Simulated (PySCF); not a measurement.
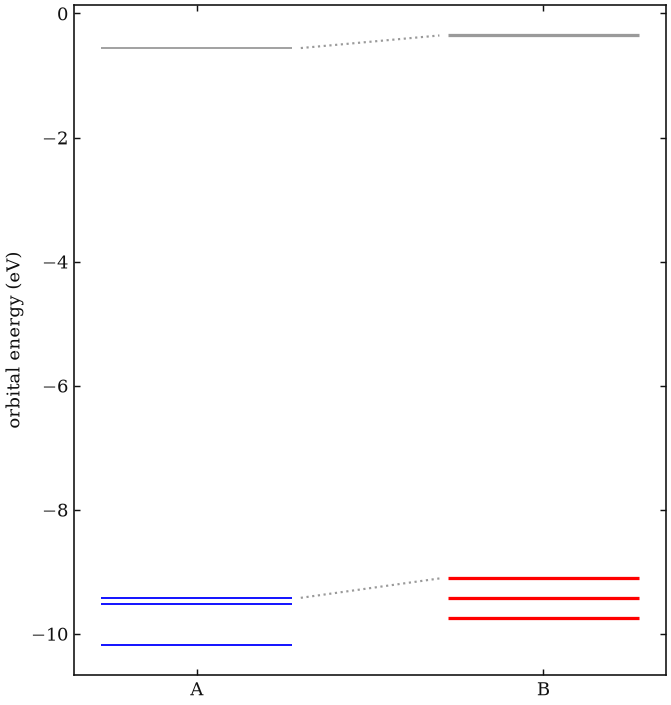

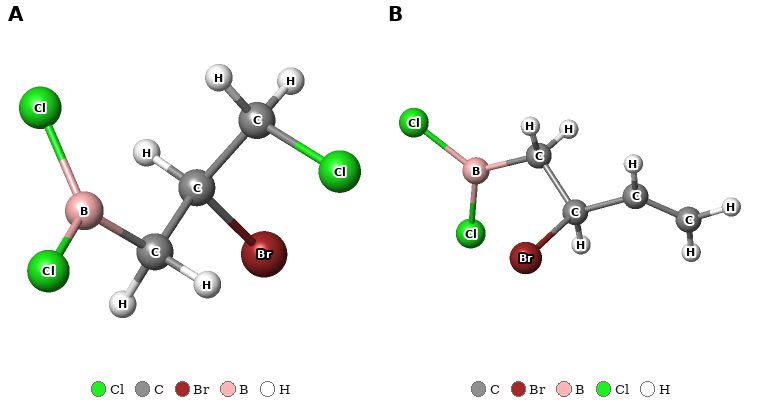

Related molecules: A is C₃H₅BBrCl₃, SMILES ClC[C@@H](Br)CB(Cl)Cl; B is C₄H₆BBrCl₂, SMILES C=C[C@@H](Br)CB(Cl)Cl. Frontier orbital energies, CAM-B3LYP/def2-SVPD with PySCF, at a GFN2-xTB geometry (no frequency check); drawn are at most three filled levels and, in grey, the LUMO with any level within 0.03 eV of it; dotted lines join the HOMOs and the LUMOs.

What does the change do to the frontier levels?

From A to B the HOMO rises by 0.31 eV and the LUMO rises by 0.20 eV, so the separation goes from 8.86 to 8.75 eV.

Caveats, for all or some of the runs: one conformer of a flexible molecule; spin-orbit coupling is left out, and with Br it can shift these levels and split any degenerate set; the tight-binding geometry is rougher than a DFT one and adds to the error.

Timing: of two timed runs behind this (TDDFT CAM-B3LYP/def2-SVPD; inputs of 13 to 14 atoms), the shorter took 2.3 min of wall time and the longer 2.4 min, on one thread of Arm Neoverse N1. The hosts were shared, so the times are rough.
